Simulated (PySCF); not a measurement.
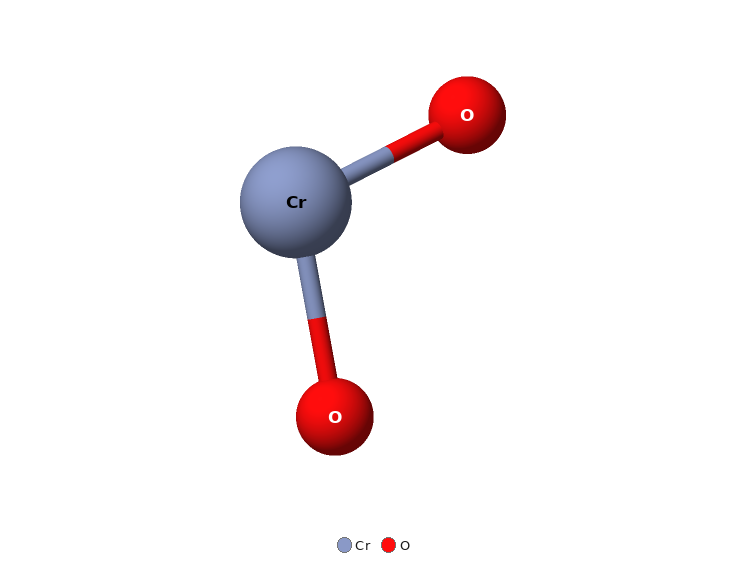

The species has charge +2 and is a spin singlet. Sticks follow a distance rule. Harmonic vibrations computed with RKS-based PBE0, Cr def2-TZVP, O def2-TZVP; non-relativistic; density fitting (PySCF 2.14.0) at a stationary point of the same level.

Q: Minimum or transition state?

A: A minimum: no imaginary frequency, and the lowest mode lies at 539 cm⁻¹.

Q: How many vibrational modes are there, and where do they lie?

A: 3 modes: 539, 1156, 1215 cm⁻¹.

The search tried a few shapes and spins; others may lie lower.

Run time: the PySCF run behind this (3 atoms in its input) took 27 s of wall time on 2 threads of Arm Neoverse N1. The host was shared, so the time is rough.
